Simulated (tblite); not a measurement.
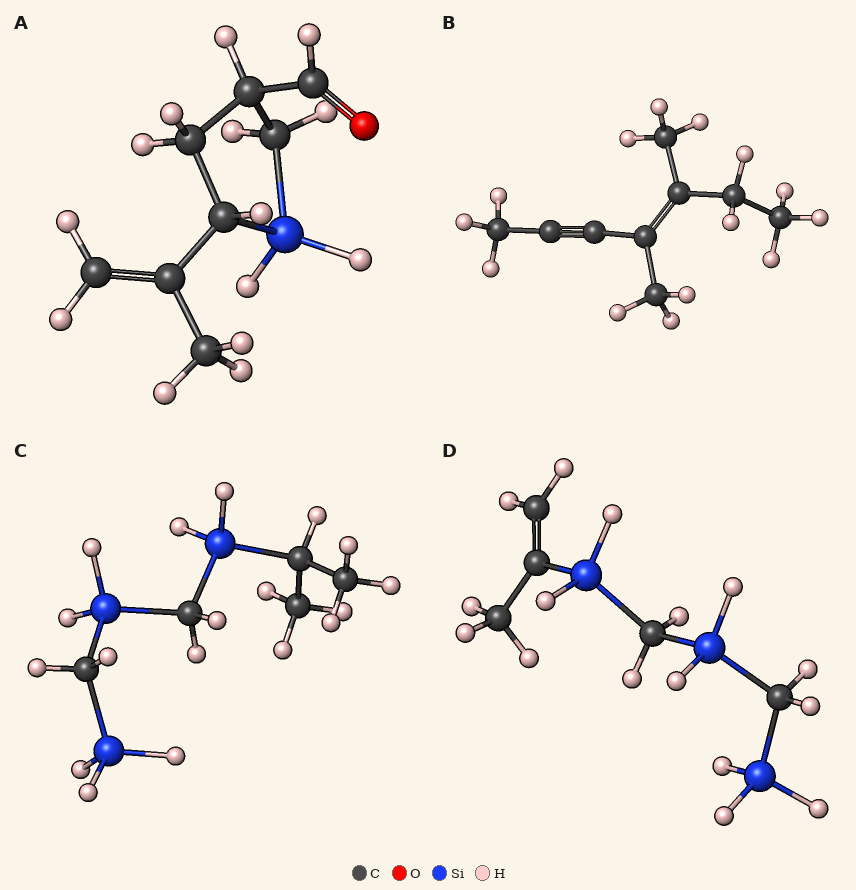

Figure made from data computed with tblite.

```xyz
26
charge 0, multiplicity 1
C    -2.7134   -0.2348    1.5829
C    -2.7787   -0.1437    0.0606
C    -2.8778    1.3168   -0.3724
Si   -1.3004   -1.0291   -0.7728
C     0.3513   -0.3471   -0.1374
Si    1.8669   -0.9174   -1.1262
C     3.4593   -0.5804   -0.1408
Si    3.6918    1.1906    0.4992
H    -1.8277    0.2733    1.9594
H    -3.5871    0.2327    2.0368
H    -2.6758   -1.2725    1.9077
H    -3.6975   -0.6452   -0.2620
H    -3.7601    1.7897    0.0592
H    -2.9442    1.3960   -1.4554
H    -2.0042    1.8756   -0.0424
H    -1.3894   -2.4658   -0.4734
H    -1.4114   -0.8355   -2.2247
H     0.4745   -0.6365    0.9065
H     0.3252    0.7428   -0.1462
H     1.7730   -2.3580   -1.4049
H     1.9174   -0.1960   -2.4050
H     3.4996   -1.2635    0.7084
H     4.3105   -0.8395   -0.7702
H     3.6464    2.1408   -0.6139
H     4.9896    1.3065    1.1745
H     2.6411    1.5228    1.4659
```

Which panel shows the molecule in this file?

Answer. C. The file holds C5H18Si3, `CC(C)[SiH2]C[SiH2]C[SiH3]`.

Timing: 4 timed runs behind this (inputs of 23 to 26 atoms) needed 0.99 to 2.1 s of wall time each, on one thread of Arm Neoverse N1 or Arm Neoverse V1. The hosts were shared, so the times are rough.
